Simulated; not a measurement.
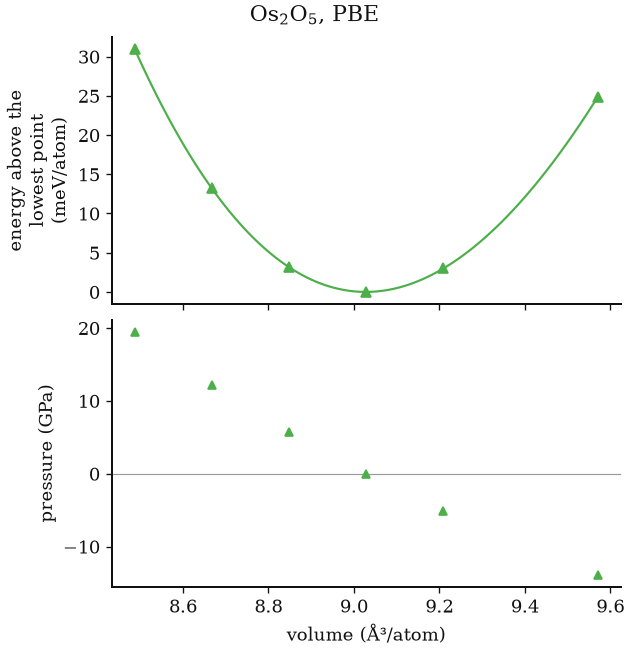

Plotted: energy above the lowest point and pressure against volume for Os₂O₅, space group Pn-3m (No. 224) (one of a set of cubic test structures, which need not be the stable phase).

Method: equation of state of a cubic crystal from periodic Kohn-Sham density functional theory without spin, third-order Birch-Murnaghan fit to the free energies; pressure corrected for the finite basis (development build). Level: PBE.

```tsv
setting	value
structure type	cubic X2O5
atoms in cell	14
space group number	224
lattice centring	simple cubic
k mesh	11×11×11
occupation method	Fermi–Dirac
occupation width	0.06123 eV
wave cutoff	930 eV
datasets	hand-made PAW
density tolerance	1e-09 eV
bands	76
density cutoff ratio	5
search for lower states	default
```

Give the fitted equation-of-state parameters.

Answer. A third-order Birch–Murnaghan fit gives V0 = 9.03 Å³/atom, B0 = 273 GPa and B′ = 4.7.

Read off the course of the pressure.

Answer. It falls from 19.4 GPa at volume 8.4870 Å³/atom to −13.9 GPa at 9.5704 Å³/atom, and changes sign near 9.03 Å³/atom.

Caveats: cubic model structure, not the ambient form; modest k-mesh, values are not fully converged in k; no spin polarisation, a magnetic state may lie lower.
